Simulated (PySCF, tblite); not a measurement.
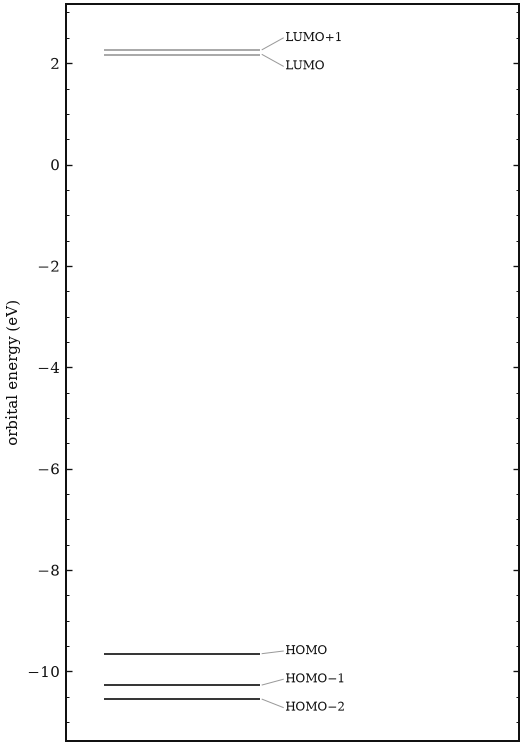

Kohn-Sham orbital energies near the frontier, ωB97X-D/def2-SVPD, PySCF, at a GFN2-xTB geometry (a minimum by its frequencies), isolated molecule; empty levels in grey, levels within 0.03 eV side by side.

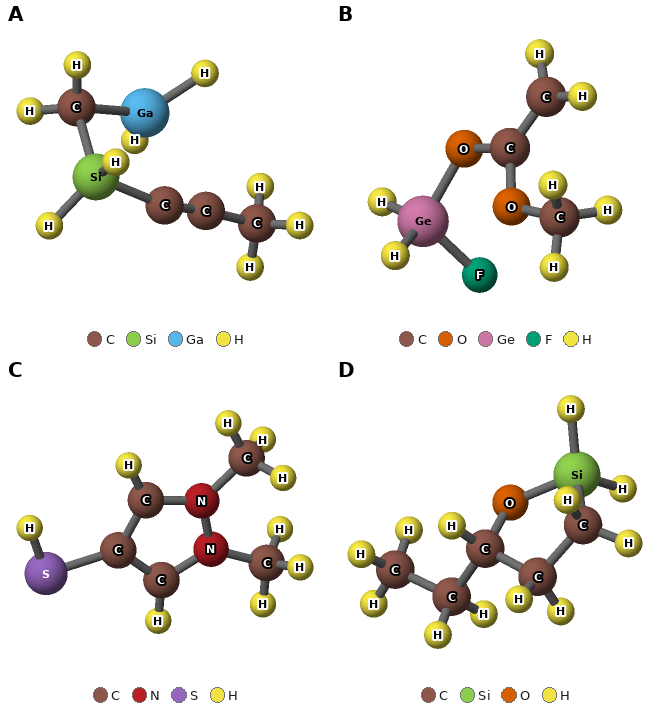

> Which molecule has this level scheme? The candidates are drawn in the second picture. Charge and spin: A neutral singlet; B neutral singlet; C +1 singlet; D neutral singlet.

Structure D, C₅H₁₂OSi, SMILES CC[C@H]1CC[SiH2]O1. HOMO −9.65 eV, LUMO 2.17 eV, separation 11.82 eV.

Known limits of this run: the tight-binding geometry is rougher than a DFT one and adds to the error; one conformer of a flexible molecule; empty levels above zero depend strongly on the basis.
